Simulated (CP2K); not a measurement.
# UPBE/DZVP-MOLOPT-SR-GTH (core potential) run of AlO (oxoaluminum)

What is the vertical ionisation energy of AlO (oxoaluminum) at UPBE/DZVP-MOLOPT-SR-GTH (core potential)? 

The results are computed with CP2K 2026.2.

## (1) The structure to begin with

AlO: 2 atoms, total charge 0, spin state doublet. As SMILES, `[O]=[Al]`. Geometry: relaxed at PBE0-D4/def2-TZVP.

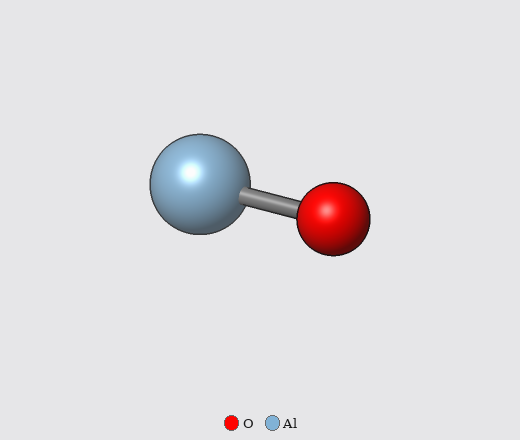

Viewed from a chosen angle; oxygen red, aluminium light blue.

## (2) A single-point energy at UPBE/DZVP-MOLOPT-SR-GTH (core potential)

Contents of job.inp:

```
&GLOBAL
 PROJECT_NAME job
 RUN_TYPE ENERGY
 PRINT_LEVEL MEDIUM
&END GLOBAL

&FORCE_EVAL
 METHOD QS
 &DFT
  BASIS_SET_FILE_NAME BASIS_MOLOPT
  POTENTIAL_FILE_NAME GTH_POTENTIALS
  MULTIPLICITY 2
  UKS T
  &QS
   METHOD GPW
   EPS_DEFAULT 1.0E-10
  &END QS
  &MGRID
   CUTOFF 400
   REL_CUTOFF 50
   NGRIDS 4
  &END MGRID
  &POISSON
   PERIODIC NONE
   POISSON_SOLVER MULTIPOLE
  &END POISSON
  &SCF
   SCF_GUESS ATOMIC
   EPS_SCF 1.0E-06
   MAX_SCF 30
   &OT
    MINIMIZER DIIS
    PRECONDITIONER FULL_ALL
   &END OT
   &OUTER_SCF
    EPS_SCF 1.0E-06
    MAX_SCF 8
   &END OUTER_SCF
  &END SCF
  &XC
   &XC_FUNCTIONAL PBE
   &END XC_FUNCTIONAL
  &END XC
  &PRINT
   &MOMENTS
    PERIODIC F
    REFERENCE COM
    MAX_MOMENT 1
   &END MOMENTS
   &MO_CUBES
    NLUMO 1
    NHOMO -1
    WRITE_CUBE F
   &END MO_CUBES
   &HIRSHFELD OFF
   &END HIRSHFELD
  &END PRINT
 &END DFT
 &SUBSYS
  &CELL
   ABC 7 7 8.6
   PERIODIC NONE
  &END CELL
  &COORD
   O      0.000000     0.000000    -0.024920
   Al     0.000000     0.000000     1.594970
  &END COORD
  &TOPOLOGY
   &CENTER_COORDINATES
   &END CENTER_COORDINATES
  &END TOPOLOGY
  &KIND O
   BASIS_SET DZVP-MOLOPT-SR-GTH-q6
   POTENTIAL GTH-PBE-q6
  &END KIND
  &KIND Al
   BASIS_SET DZVP-MOLOPT-SR-GTH-q3
   POTENTIAL GTH-PBE-q3
  &END KIND
 &END SUBSYS
&END FORCE_EVAL
```

Command:

```sh
OMP_NUM_THREADS=1 cp2k.psmp -i job.inp > job.out 2>&1
```

Output (excerpt; [...] marks lines left out):

```text
CP2K| version string:                                       CP2K version 2026.2
[...]
 GLOBAL| Method name                                                        CP2K
[...]
 GLOBAL| Run type                                                         ENERGY
[...]
 DFT| Spin unrestricted (spin-polarized) Kohn-Sham calculation               UKS
 DFT| Multiplicity                                                             2
[...]
 DFT| Charge                                                                   0
[...]
 FUNCTIONAL| PBE:
 QS| Method:                                                                 GPW
[...]
 QS| Density cutoff [a.u.]:                                                200.0
[...]
 QS| Relative density cutoff [a.u.]:                                        25.0
[...]
                             - Atoms:                                          2
[...]
                             - Spherical basis functions:                     26
[...]
 Number of electrons:                                                          5
[...]
     1 OT DIIS     0.15E+00    0.9     0.10101174       -17.6949926993 -1.77E+01
[...]
    23 OT DIIS     0.15E+00    1.1     0.00000067       -18.0023658610 -1.80E-10
  *** SCF run converged in    23 steps ***
[...]
  Overlap energy of the core charge distribution:               0.00000001336875
  Self energy of the core charge distribution:                -47.16810291447644
  Core Hamiltonian energy:                                     12.82204013409858
  Hartree energy:                                              20.51489142452543
  Exchange-correlation energy:                                 -4.17119451850027
  Total energy:                                               -18.00236586098394
[...]
                     Mulliken Population Analysis
 #  Atom  Element  Kind  Atomic population (alpha,beta) Net charge  Spin moment
       1     O        1         3.428205     3.032501    -0.460706     0.395704
       2     Al       2         1.571795     0.967499     0.460706     0.604296
 # Total charge and spin        5.000000     4.000000    -0.000000     1.000000
[...]
  Dipole moment [Debye]
    X=  0.2533031E-06 Y= -0.3671972E-04 Z=  0.4015780E+01  Total=      4.0157805
[...]
 HOMO - LUMO gap [eV] :    1.325234
 ENERGY| Total FORCE_EVAL ( QS ) energy [hartree]            -18.002365860983943
[...]
```

Run time: 25 s. Hardware: 1 thread of Arm Neoverse V1, shared host; peak memory 0.54 GiB.

## (3) The singlet cation, same level

Contents of calc.inp:

```
&GLOBAL
 PROJECT calc
 RUN_TYPE ENERGY
 PRINT_LEVEL MEDIUM
&END
&FORCE_EVAL
 METHOD QS
 &DFT
  BASIS_SET_FILE_NAME BASIS_MOLOPT
  POTENTIAL_FILE_NAME GTH_POTENTIALS
  CHARGE 1
  MULTIPLICITY 1
  &QS
   METHOD GPW
   EPS_DEFAULT 1.0E-10
  &END
  &MGRID
   CUTOFF 400
   REL_CUTOFF 50
   NGRIDS 4
  &END
  &POISSON
   PERIODIC NONE
   POISSON_SOLVER MULTIPOLE
  &END
  &SCF
   SCF_GUESS ATOMIC
   EPS_SCF 1.0E-06
   MAX_SCF 40
   &OT ON
    MINIMIZER CG
    PRECONDITIONER FULL_SINGLE_INVERSE
   &END
   &OUTER_SCF
    EPS_SCF 1.0E-06
    MAX_SCF 10
   &END
  &END
  &XC
   &XC_FUNCTIONAL PBE
   &END
  &END
  &PRINT
   &MOMENTS
    PERIODIC F
    REFERENCE COM
    MAX_MOMENT 1
   &END
   &MO_CUBES
    NLUMO 3
    NHOMO -1
    WRITE_CUBE F
   &END
   &HIRSHFELD OFF
   &END
  &END
 &END
 &SUBSYS
  &CELL
   ABC [angstrom] 7 7 8.6
   PERIODIC NONE
  &END
  &COORD
   O      0.000000     0.000000    -0.024920
   Al     0.000000     0.000000     1.594970
  &END
  &TOPOLOGY
   &CENTER_COORDINATES
   &END
  &END
  &KIND O
   BASIS_SET DZVP-MOLOPT-SR-GTH-q6
   POTENTIAL GTH-PBE-q6
  &END
  &KIND Al
   BASIS_SET DZVP-MOLOPT-SR-GTH-q3
   POTENTIAL GTH-PBE-q3
  &END
 &END
&END
```

Command:

```sh
OMP_NUM_THREADS=1 cp2k.psmp calc.inp > calc.out
```

Output (excerpt; [...] marks lines left out):

```text
CP2K| version string:                                       CP2K version 2026.2
[...]
 GLOBAL| Method name                                                        CP2K
[...]
 GLOBAL| Run type                                                         ENERGY
[...]
 DFT| Spin restricted Kohn-Sham (RKS) calculation                            RKS
 DFT| Multiplicity                                                             1
[...]
 DFT| Charge                                                                   1
[...]
 FUNCTIONAL| PBE:
 QS| Method:                                                                 GPW
[...]
 QS| Density cutoff [a.u.]:                                                200.0
[...]
 QS| Relative density cutoff [a.u.]:                                        25.0
[...]
                             - Atoms:                                          2
[...]
                             - Spherical basis functions:                     26
[...]
 Number of electrons:                                                          8
[...]
     1 OT CG       0.80E-01    0.6     0.21204787       -17.3943738159 -1.74E+01
[...]
    30 OT CG       0.50E-01    0.6     0.00000084       -17.6286759914 -4.37E-12
  *** SCF run converged in    30 steps ***
[...]
  Overlap energy of the core charge distribution:               0.00000001336875
  Self energy of the core charge distribution:                -47.16810291447644
  Core Hamiltonian energy:                                     12.44723739742864
  Hartree energy:                                              20.97725351255976
  Exchange-correlation energy:                                 -3.88506400029701
  Total energy:                                               -17.62867599141629
[...]
                     Mulliken Population Analysis
 #  Atom  Element  Kind  Atomic population                           Net charge
       1     O        1          6.254589                             -0.254589
       2     Al       2          1.745411                              1.254589
 # Total charge                              8.000000                  1.000000
[...]
  Dipole moment [Debye]
    X= -0.3745557E-05 Y=  0.8054119E-05 Z=  0.6913320E+01  Total=      6.9133195
[...]
 HOMO - LUMO gap [eV] :    0.301263
 ENERGY| Total FORCE_EVAL ( QS ) energy [hartree]            -17.628675991416287
[...]
```

It took 31 s on 1 thread of Arm Neoverse V1, shared host; peak memory 0.44 GiB.

## (4) What came out

Level: UPBE/DZVP-MOLOPT-SR-GTH (core potential).

| quantity | value |
| --- | --- |
| doublet AlO: total energy | -18.00237 Eh |
| doublet AlO: dipole moment | 4.02 D |
| doublet AlO: HOMO energy (highest over α and β) | -6.26 eV |
| doublet AlO: LUMO energy (lowest over α and β) | -4.93 eV |
| doublet AlO: ⟨S²⟩ | 0.756 |
| singlet cation: total energy | -17.62868 Eh |
| singlet cation: HOMO energy | -14.06 eV |
| singlet cation: LUMO energy | -13.75 eV |
| singlet cation: HOMO–LUMO gap | 0.30 eV |
| vertical ionisation energy (to the singlet cation) | 10.169 eV |

In words: The vertical ionisation energy comes to 10.17 eV (234 kcal/mol). Only the singlet of the ionised species was computed; a triplet could lie lower.
